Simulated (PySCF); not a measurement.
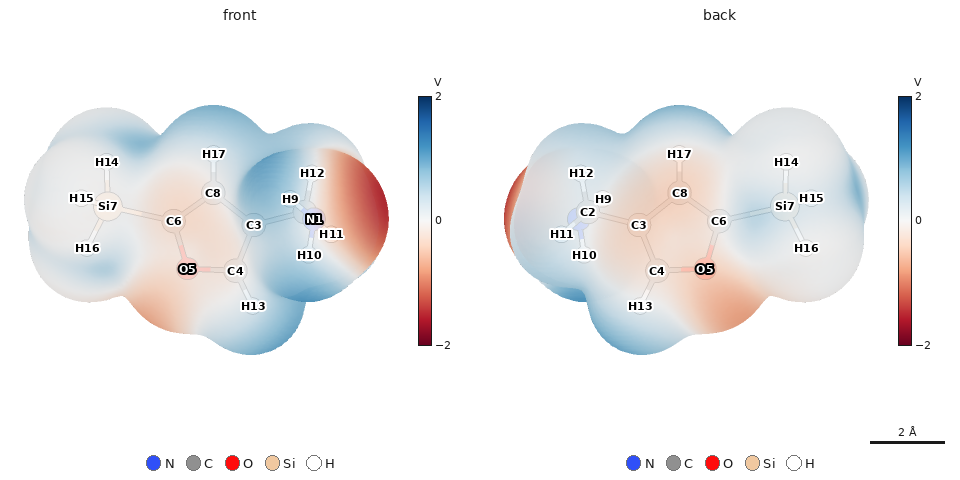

Figure 1: C5H9NOSi (SMILES NCc1coc([SiH3])c1). The electrostatic potential painted on the density surface at 0.001 e/bohr³, seen from the front and from behind; red is negative and blue positive.

Geometry: GFN2-xTB.

Level of theory: CAM-B3LYP/def2-SVPD, SCF density, gas phase (PySCF 2.14.0).

The calculation's input:

```
{"job": {"kind": "uv", "xc": "CAM-B3LYP", "basis": "def2-SVPD", "nstates": 8, "ntriplets": 3}, "charge": 0, "multiplicity": 1}
N     -3.043437     0.393677     0.340793
C     -2.160707    -0.763526     0.442294
C     -0.729773    -0.465280     0.108414
C     -0.173636    -0.351436    -1.134783
O      1.119879    -0.011402    -1.054153
C      1.433803     0.108169     0.259915
Si     3.191787     0.582682     0.695654
C      0.320067    -0.158426     1.009773
H     -2.717564     1.132991     0.955497
H     -3.029544     0.757585    -0.606778
H     -2.548215    -1.530873    -0.233811
H     -2.225949    -1.138160     1.466966
H     -0.587819    -0.497331    -2.113665
H      3.601442    -0.211074     1.855289
H      3.250070     2.007938     1.035194
H      4.030446     0.302381    -0.466953
H      0.262154    -0.145884     2.079905
```

Run with:

```sh
OMP_NUM_THREADS=1 python probes_run.py task.json out
```

Question: Describe the electrostatic potential map.

Answer: The most negative region (about −1.5 V) lies over N1, the most positive (about +1.1 V) over H9 and H10. N1 is a likely acceptor of a hydrogen bond.

Question: What dipole moment does the calculation give?

Answer: Its dipole moment is 0.45 D.

The TDDFT CAM-B3LYP/def2-SVPD run behind this (17 atoms in its input) needed 83 s on one thread of Arm Neoverse V1, with a peak memory of 1 GiB. The host was shared with other jobs.
